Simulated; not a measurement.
Geometry relaxation of C2H6Al (charge −1)

System: C2H6Al, charge −1.
Method: RKS revPBE-D4/def2-SVP.

It belongs to a series of runs on one base structure; here: end point B relaxed. Figures and captions count atoms from 1; the log counts them from 0 in places.

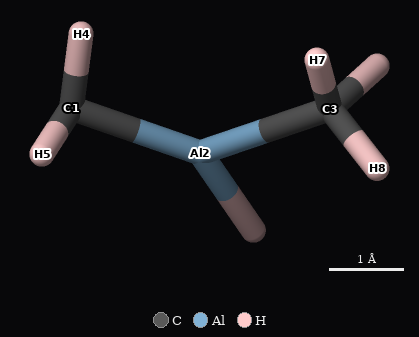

The structure as given in the input (stick view, seen at a tilt; atoms are numbered from 1 in the order of the input). Sticks mark near contacts. Bond lengths as drawn: Al–C 1.90 to 2.07 Å, Al–H 1.67 Å and C–H 1.10 to 1.12 Å.

### The input
```yaml
crystal:
  periodic: [false, false, false]
  atoms:
    - { symbol: C, position_ang: [-1.03905, 0.70504, -1.6371] }
    - { symbol: Al, position_ang: [0.04155, 0.61286, -0.08113] }
    - { symbol: C, position_ang: [0.70324, -1.09673, 0.88231] }
    - { symbol: H, position_ang: [-1.59621, -0.26631, -1.67555] }
    - { symbol: H, position_ang: [-0.36773, 0.6624, -2.53036] }
    - { symbol: H, position_ang: [0.75041, 1.67564, 0.99349] }
    - { symbol: H, position_ang: [0.45526, -2.00845, 0.31728] }
    - { symbol: H, position_ang: [1.78734, -1.14415, 1.06448] }
    - { symbol: H, position_ang: [0.23422, -1.23146, 1.86971] }
total_charge: -1
basis:
  gaussian: { orbitals: def2-SVP }
hamiltonian:
  xc: revpbe
  dispersion: d4
relax:
  f_tol: 0.015
  max_steps: 40
```

Machine: 1 thread of Arm Neoverse V1, 24 GiB of memory available, shared host.

Launched with:
```bash
dft run input.yaml --threads 1 --pin off --max-ram 2048MiB --backend cpu --events-out ev --progress --plain --runs-dir out
```

### Log
```
The last accepted step is kept in [file] (removed where the run ends without a failure and the disk answers)
Engine: dft, aarch64-unknown-linux-gnu
Functional definition: revPBE
  parameter kappa = 1.245
  parameter beta = 0.06672455060314922
  exchange = pbe_x(kappa = kappa, mu = beta*pi^2/3)
  correlation = pbe_c(beta = beta)
857 factors; their error is unknown
mean field evaluation 1: about -8751.8119 eV, gradient 5.8e1 eV
mean field evaluation 2: about -8710.8070 eV, gradient 1.0e2 eV
mean field evaluation 4: about -8761.1028 eV, gradient 1.2e1 eV
mean field evaluation 8: about -8761.4879 eV, gradient 1.7e-1 eV
mean field evaluation 16: about -8761.4528 eV, gradient 1.3e-4 eV
mean field -8761.45279726 eV, -321.9774515732 hartree, gradient 3.8e-5 eV, S^2 0.000000; 0 other end points of the search recorded, 0 dependent functions left out
the calculation of the forces begins
reference -8761.45284126 eV, -321.9774531903 hartree; 16, 16 occupied and 60, 60 virtual orbitals, 857 factors
relax step   1: F+E_penalty+E_count = -8761.94067983 eV  Δ(F+E_penalty+E_count) = +0.000e0 eV  max|allowed force component| = 7.520e-1 eV/Å  Δτ_max = 0.0000 Å  (26 SCF iters, accepted)
these checks for a lower state are left out or cut short: starts, cluster_reference, orbital_swaps, neighbouring_geometries, increment
857 factors; their error is unknown
mean field -8761.76833477 eV, -321.9890473630 hartree, gradient 1.6e-5 eV, S^2 0.000000; 0 other end points of the search recorded, 0 dependent functions left out
the calculation of the forces begins
reference -8761.76837867 eV, -321.9890489761 hartree; 16, 16 occupied and 60, 60 virtual orbitals, 857 factors
relax step   2: F+E_penalty+E_count = -8762.25468664 eV  Δ(F+E_penalty+E_count) = -3.140e-1 eV  max|allowed force component| = 7.629e-1 eV/Å  Δτ_max = 0.1947 Å  (29 SCF iters, accepted)
these checks for a lower state are left out or cut short: starts, cluster_reference, orbital_swaps, neighbouring_geometries, increment
857 factors; their error is unknown
mean field evaluation 32: about -8761.9453 eV, gradient 9.5e-6 eV
mean field -8761.94532668 eV, -321.9955516956 hartree, gradient 9.5e-6 eV, S^2 0.000000; 0 other end points of the search recorded, 0 dependent functions left out
the calculation of the forces begins
reference -8761.94537065 eV, -321.9955533117 hartree; 16, 16 occupied and 60, 60 virtual orbitals, 857 factors
relax step   3: F+E_penalty+E_count = -8762.43245842 eV  Δ(F+E_penalty+E_count) = -1.778e-1 eV  max|allowed force component| = 1.137e0 eV/Å  Δτ_max = 0.1949 Å  (28 SCF iters, accepted)
these checks for a lower state are left out or cut short: starts, cluster_reference, orbital_swaps, neighbouring_geometries, increment
857 factors; their error is unknown
mean field -8762.12637057 eV, -322.0022049358 hartree, gradient 2.0e-5 eV, S^2 0.000000; 0 other end points of the search recorded, 0 dependent functions left out
the calculation of the forces begins
reference -8762.12641450 eV, -322.0022065503 hartree; 16, 16 occupied and 60, 60 virtual orbitals, 857 factors
relax step   4: F+E_penalty+E_count = -8762.61566077 eV  Δ(F+E_penalty+E_count) = -1.832e-1 eV  max|allowed force component| = 1.064e0 eV/Å  Δτ_max = 0.2000 Å  (28 SCF iters, accepted)
these checks for a lower state are left out or cut short: starts, cluster_reference, orbital_swaps, neighbouring_geometries, increment
857 factors; their error is unknown
mean field -8762.28546217 eV, -322.0080514443 hartree, gradient 7.2e-6 eV, S^2 0.000000; 0 other end points of the search recorded, 0 dependent functions left out
the calculation of the forces begins
reference -8762.28550583 eV, -322.0080530489 hartree; 16, 16 occupied and 60, 60 virtual orbitals, 857 factors
relax step   5: F+E_penalty+E_count = -8762.77601928 eV  Δ(F+E_penalty+E_count) = -1.604e-1 eV  max|allowed force component| = 7.506e-1 eV/Å  Δτ_max = 0.2000 Å  (27 SCF iters, accepted)
these checks for a lower state are left out or cut short: starts, cluster_reference, orbital_swaps, neighbouring_geometries, increment
857 factors; their error is unknown
mean field -8762.36903829 eV, -322.0111228102 hartree, gradient 1.1e-5 eV, S^2 0.000000; 0 other end points of the search recorded, 0 dependent functions left out
the calculation of the forces begins
reference -8762.36908113 eV, -322.0111243846 hartree; 16, 16 occupied and 60, 60 virtual orbitals, 857 factors
relax step   6: F+E_penalty+E_count = -8762.85788008 eV  Δ(F+E_penalty+E_count) = -8.186e-2 eV  max|allowed force component| = 5.356e-1 eV/Å  Δτ_max = 0.2000 Å  (28 SCF iters, accepted)
these checks for a lower state are left out or cut short: starts, cluster_reference, orbital_swaps, neighbouring_geometries, increment
857 factors; their error is unknown
mean field -8762.37950563 eV, -322.0115074779 hartree, gradient 1.0e-5 eV, S^2 0.000000; 0 other end points of the search recorded, 0 dependent functions left out
the calculation of the forces begins
reference -8762.37954792 eV, -322.0115090319 hartree; 16, 16 occupied and 60, 60 virtual orbitals, 857 factors
relax step   7: F+E_penalty+E_count = -8762.86310727 eV  Δ(F+E_penalty+E_count) = -5.227e-3 eV  max|allowed force component| = 3.664e-1 eV/Å  Δτ_max = 0.0898 Å  (28 SCF iters, accepted)
these checks for a lower state are left out or cut short: starts, cluster_reference, orbital_swaps, neighbouring_geometries, increment
857 factors; their error is unknown
mean field evaluation 64: about -8762.3906 eV, gradient 5.5e-5 eV
mean field -8762.39064439 eV, -322.0119168196 hartree, gradient 1.1e-5 eV, S^2 0.000000; 0 other end points of the search recorded, 0 dependent functions left out
the calculation of the forces begins
reference -8762.39068690 eV, -322.0119183817 hartree; 16, 16 occupied and 60, 60 virtual orbitals, 857 factors
relax step   8: F+E_penalty+E_count = -8762.87708530 eV  Δ(F+E_penalty+E_count) = -1.398e-2 eV  max|allowed force component| = 9.923e-2 eV/Å  Δτ_max = 0.0869 Å  (29 SCF iters, accepted)
these checks for a lower state are left out or cut short: starts, cluster_reference, orbital_swaps, neighbouring_geometries, increment
857 factors; their error is unknown
mean field -8762.39455903 eV, -322.0120606798 hartree, gradient 2.6e-5 eV, S^2 0.000000; 0 other end points of the search recorded, 0 dependent functions left out
the calculation of the forces begins
reference -8762.39460131 eV, -322.0120622336 hartree; 16, 16 occupied and 60, 60 virtual orbitals, 857 factors
relax step   9: F+E_penalty+E_count = -8762.88046459 eV  Δ(F+E_penalty+E_count) = -3.379e-3 eV  max|allowed force component| = 4.929e-2 eV/Å  Δτ_max = 0.0343 Å  (28 SCF iters, accepted)
these checks for a lower state are left out or cut short: starts, cluster_reference, orbital_swaps, neighbouring_geometries, increment
857 factors; their error is unknown
mean field -8762.39526648 eV, -322.0120866784 hartree, gradient 2.4e-5 eV, S^2 0.000000; 0 other end points of the search recorded, 0 dependent functions left out
the calculation of the forces begins
reference -8762.39530880 eV, -322.0120882335 hartree; 16, 16 occupied and 60, 60 virtual orbitals, 857 factors
relax step  10: F+E_penalty+E_count = -8762.88096207 eV  Δ(F+E_penalty+E_count) = -4.975e-4 eV  max|allowed force component| = 1.104e-2 eV/Å  Δτ_max = 0.0146 Å  (28 SCF iters, accepted)
857 factors; their error is unknown
mean field evaluation 96: about -8762.3953 eV, gradient 6.7e-4 eV
```

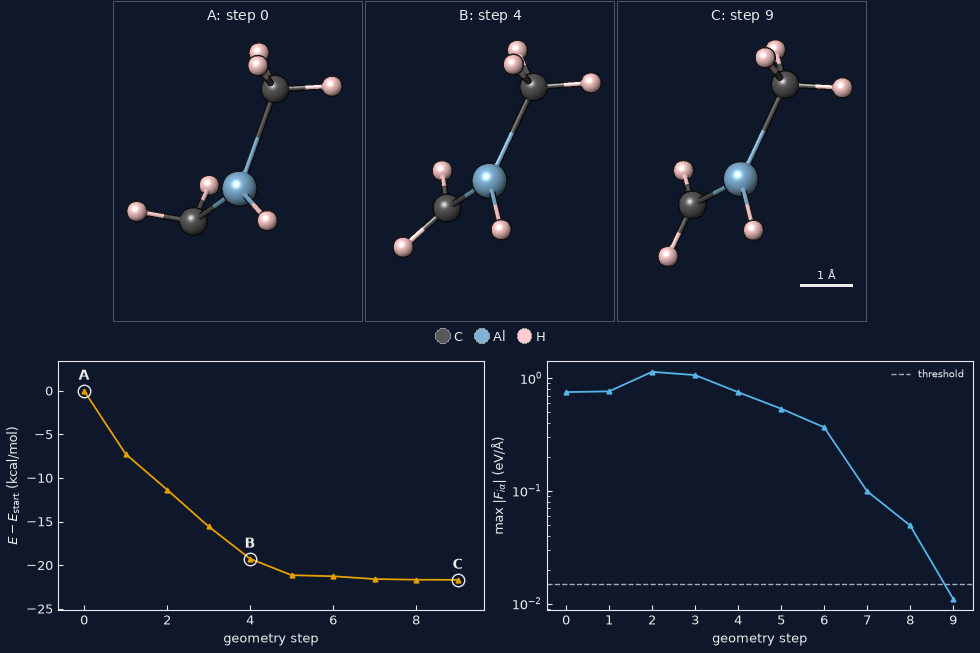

Frames of the relaxation (ball-and-stick view, seen at a tilt) above the curves, on which the letters mark them (the first geometry is step 0 here and step 1 in the log).

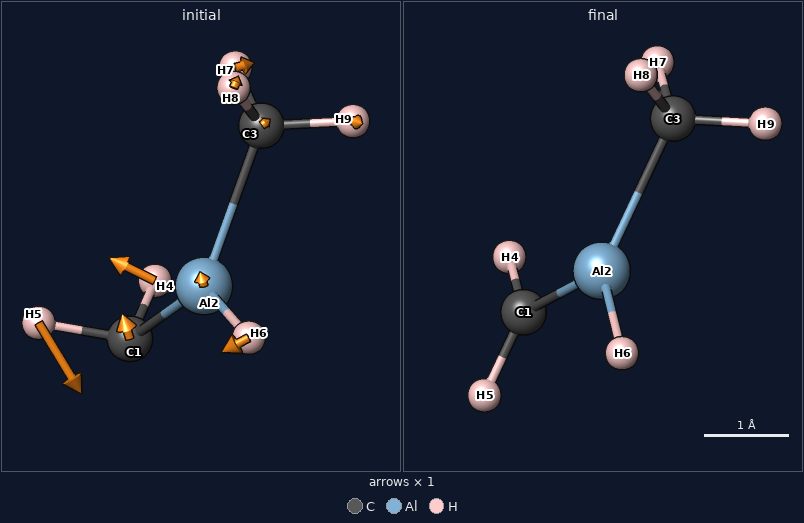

Before (left) and after (right) the relaxation, at one scale (ball-and-stick view, seen at a tilt). The orange arrows give the displacements, at true length. The largest move after the best rigid fit is that of H5, 1.03 Å. Largest moves by element: H 1.03 Å, C 0.35 Å, Al 0.20 Å. Among the contacts that change: C1–Al2 1.897 → 1.855 Å, Al2–C3 2.071 → 2.035 Å, Al2–H6 1.669 → 1.652 Å, C3–H8 1.100 → 1.116 Å. Among the angles that change: Al2–C1–H4 105.6° → 124.3°, C3–Al2–H6 95.2° → 111.7°, Al2–C1–H5 108.1° → 124.6°. Over 9 geometry steps the energy falls by 21.7 kcal/mol. The largest force component goes from 0.75 to 0.011 eV/Å. (Atoms are counted from 1 in the order of the input.)

```
mean field -8762.39526648 eV, -322.0120866784 hartree, gradient 2.4e-5 eV, S^2 0.000000; 1 other end points of the search recorded, 0 dependent functions left out
the calculation of the forces begins
reference -8762.39530880 eV, -322.0120882335 hartree; 16, 16 occupied and 60, 60 virtual orbitals, 857 factors
Total energy: -8762.88100439 eV, -322.0299372172 hartree
Atom 0 at    -0.775352     0.453897    -1.654000 Å, force     0.003978    -0.001662     0.000895 eV/Å
Atom 1 at     0.202290     0.475842    -0.078140 Å, force    -0.005112     0.011038    -0.002961 eV/Å
Atom 2 at     0.664969    -1.182461     1.006108 Å, force     0.009757    -0.004552     0.002685 eV/Å
Atom 3 at    -1.178188    -0.467644    -2.129660 Å, force    -0.002359    -0.000554     0.002189 eV/Å
Atom 4 at    -1.033225     1.356092    -2.250304 Å, force     0.000702     0.002191    -0.002452 eV/Å
Atom 5 at     0.802911     1.848357     0.618537 Å, force    -0.003261    -0.000932    -0.000210 eV/Å
Atom 6 at     0.282030    -2.109194     0.520122 Å, force    -0.000266     0.000587     0.005966 eV/Å
Atom 7 at     1.765727    -1.312239     1.133960 Å, force    -0.000593    -0.005472    -0.001341 eV/Å
Atom 8 at     0.237869    -1.153811     2.036508 Å, force    -0.002847    -0.000645    -0.004771 eV/Å
Dipole moment:     0.136838    -0.481733     0.317477 e Å
```

### Trajectory as extended XYZ (Å, eV, eV/Å), 10 frames, from step=1 to step=10
```
9
Properties=species:S:1:pos:R:3:forces:R:3 step=1 energy=-8761.94068
C    -1.0391    0.7050   -1.6371    0.1559  -0.0941   0.2380
Al    0.0415    0.6129   -0.0811    0.7302  -0.6238   0.3437
C     0.7032   -1.0967    0.8823   -0.7520   0.1065  -0.2672
H    -1.5962   -0.2663   -1.6756    0.0099  -0.2124   0.0153
H    -0.3677    0.6624   -2.5304   -0.1751   0.5701  -0.3075
H     0.7504    1.6756    0.9935   -0.1603   0.4432  -0.3431
H     0.4553   -2.0084    0.3173   -0.1251  -0.4125  -0.2862
H     1.7873   -1.1442    1.0645    0.5089   0.2753   0.0063
H     0.2342   -1.2315    1.8697   -0.1923  -0.0522   0.6007
9
Properties=species:S:1:pos:R:3:forces:R:3 step=2 energy=-8762.25469
C    -1.0226    0.6767   -1.5884    0.7547  -0.3190  -0.4207
Al    0.1304    0.5572   -0.0817    0.1318  -0.0661   0.1395
C     0.6655   -1.1537    0.9104   -0.2557   0.1579   0.0989
H    -1.5252   -0.3273   -1.6892    0.1499   0.0052  -0.1353
H    -0.4437    0.8381   -2.5660   -0.7629   0.3719   0.5255
H     0.7384    1.7871    0.8925   -0.0091  -0.0192  -0.3012
H     0.4346   -2.0771    0.3395   -0.0370  -0.0907  -0.0524
H     1.7700   -1.1267    1.0608    0.0391   0.0217  -0.0080
H     0.2215   -1.2654    1.9253   -0.0108  -0.0618   0.1538
9
Properties=species:S:1:pos:R:3:forces:R:3 step=3 energy=-8762.43246
C    -0.9958    0.6253   -1.5661    0.8978  -0.1697  -0.9477
Al    0.1715    0.5290   -0.0766   -0.0995   0.1355   0.0011
C     0.6444   -1.1651    0.9445   -0.0420   0.0563   0.1110
H    -1.4520   -0.3921   -1.7499    0.1808   0.1921  -0.1435
H    -0.5530    0.9989   -2.5788   -0.8795  -0.0497   1.1368
H     0.7680    1.8052    0.8277    0.0426  -0.0452  -0.2311
H     0.4117   -2.0843    0.3611   -0.0205  -0.0201   0.0563
H     1.7566   -1.1294    1.0714   -0.0940  -0.0627   0.0159
H     0.2177   -1.2787    1.9699    0.0143  -0.0366   0.0012
9
Properties=species:S:1:pos:R:3:forces:R:3 step=4 energy=-8762.61566
C    -0.9643    0.5856   -1.5487    0.4590  -0.2075  -1.0640
Al    0.1836    0.5103   -0.0840   -0.0197  -0.0113   0.2195
C     0.6261   -1.1704    0.9757    0.0414   0.0603  -0.0299
H    -1.3480   -0.4373   -1.8309    0.0509   0.2577  -0.0759
H    -0.6809    1.1382   -2.5138   -0.5740  -0.1549   0.8572
H     0.8086    1.7962    0.7168    0.1469   0.1706  -0.0084
H     0.4019   -2.0899    0.3890   -0.0220  -0.0346   0.0666
H     1.7375   -1.1284    1.0987   -0.0511  -0.1036   0.0427
H     0.2047   -1.2955    2.0005   -0.0314   0.0233  -0.0078
9
Properties=species:S:1:pos:R:3:forces:R:3 step=5 energy=-8762.77602
C    -0.8868    0.4934   -1.5547    0.2634   0.1814  -0.7506
Al    0.2053    0.5168   -0.0530   -0.2066   0.0415  -0.1084
C     0.6157   -1.1595    0.9802    0.2754  -0.3033   0.2343
H    -1.2799   -0.4797   -1.9445    0.0421   0.1160   0.0418
H    -0.8164    1.2384   -2.4060   -0.2906  -0.2376   0.5503
H     0.8395    1.8605    0.6480    0.0783   0.0564   0.0140
H     0.3615   -2.0865    0.4119   -0.0640   0.1077   0.0041
H     1.7271   -1.1875    1.1119   -0.0273  -0.0484   0.0258
H     0.2030   -1.2871    2.0094   -0.0709   0.0862  -0.0113
9
Properties=species:S:1:pos:R:3:forces:R:3 step=6 energy=-8762.85788
C    -0.8131    0.4567   -1.6016   -0.0496   0.2765  -0.5356
Al    0.2061    0.5086   -0.0626    0.0173  -0.1396   0.1784
C     0.6352   -1.1740    1.0051    0.0958   0.1060  -0.1855
H    -1.1808   -0.4995   -2.0424   -0.0129   0.0523   0.0421
H    -0.9817    1.3084   -2.3178   -0.0086  -0.2738   0.3087
H     0.8521    1.8474    0.6425    0.0024   0.0807  -0.0066
H     0.3048   -2.0787    0.4434   -0.0589   0.0042   0.1117
H     1.7445   -1.2523    1.1040   -0.0278  -0.0581   0.1321
H     0.2019   -1.2077    2.0324    0.0423  -0.0481  -0.0453
9
Properties=species:S:1:pos:R:3:forces:R:3 step=7 energy=-8762.86311
C    -0.8023    0.4865   -1.6602    0.1555  -0.2513   0.2050
Al    0.1978    0.4603   -0.0738   -0.2372   0.0945  -0.3664
C     0.6658   -1.1855    1.0266    0.0048  -0.0615  -0.0800
H    -1.2151   -0.4505   -2.1093    0.0290   0.1168   0.0187
H    -1.0175    1.3636   -2.3137    0.0331  -0.0446   0.1491
H     0.8173    1.8081    0.6104    0.0796   0.1680   0.0852
H     0.3237   -2.1105    0.5041    0.0180  -0.0072   0.1208
H     1.7715   -1.2757    1.1640   -0.0707  -0.0072  -0.0239
H     0.2279   -1.1874    2.0551   -0.0122  -0.0074  -0.1085
9
Properties=species:S:1:pos:R:3:forces:R:3 step=8 energy=-8762.87709
C    -0.7662    0.4438   -1.6497   -0.0476   0.0992  -0.0480
Al    0.2112    0.4801   -0.0754   -0.0693  -0.0654  -0.0555
C     0.6557   -1.1859    0.9986    0.0900   0.0390   0.0699
H    -1.1836   -0.4677   -2.1317    0.0202  -0.0216   0.0369
H    -1.0386    1.3528   -2.2301    0.0164   0.0044  -0.0233
H     0.8177    1.8556    0.6127   -0.0071  -0.0311   0.0016
H     0.2964   -2.1251    0.5200   -0.0366   0.0366  -0.0294
H     1.7577   -1.2939    1.1339    0.0137  -0.0351   0.0473
H     0.2187   -1.1509    2.0249    0.0202  -0.0260   0.0005
9
Properties=species:S:1:pos:R:3:forces:R:3 step=9 energy=-8762.88047
C    -0.7784    0.4556   -1.6533   -0.0004  -0.0089  -0.0212
Al    0.1977    0.4744   -0.0784    0.0479   0.0493   0.0321
C     0.6685   -1.1808    1.0048   -0.0332  -0.0318   0.0014
H    -1.1871   -0.4671   -2.1211   -0.0020  -0.0067  -0.0138
H    -1.0231    1.3540   -2.2607   -0.0137   0.0020   0.0117
H     0.8006    1.8441    0.6250   -0.0074  -0.0007  -0.0139
H     0.2848   -2.1060    0.5158    0.0053  -0.0025   0.0219
H     1.7679   -1.3137    1.1372    0.0094   0.0089  -0.0150
H     0.2381   -1.1517    2.0338   -0.0058  -0.0095  -0.0032
9
Properties=species:S:1:pos:R:3:forces:R:3 step=10 energy=-8762.88096
C    -0.7754    0.4539   -1.6540    0.0040  -0.0017   0.0009
Al    0.2023    0.4758   -0.0781   -0.0051   0.0110  -0.0030
C     0.6650   -1.1825    1.0061    0.0098  -0.0046   0.0027
H    -1.1782   -0.4676   -2.1297   -0.0024  -0.0006   0.0022
H    -1.0332    1.3561   -2.2503    0.0007   0.0022  -0.0025
H     0.8029    1.8484    0.6185   -0.0033  -0.0009  -0.0002
H     0.2820   -2.1092    0.5201   -0.0003   0.0006   0.0060
H     1.7657   -1.3122    1.1340   -0.0006  -0.0055  -0.0013
H     0.2379   -1.1538    2.0365   -0.0028  -0.0006  -0.0048
```

### Summary

- outcome: converged
- total energy: −8762.8810 eV
- mean-field energy: −8762.3953 eV
- largest force (length of the vector) at the end: 0.013 eV/Å
- wall time: 22 s
- peak memory: 0.13 GiB
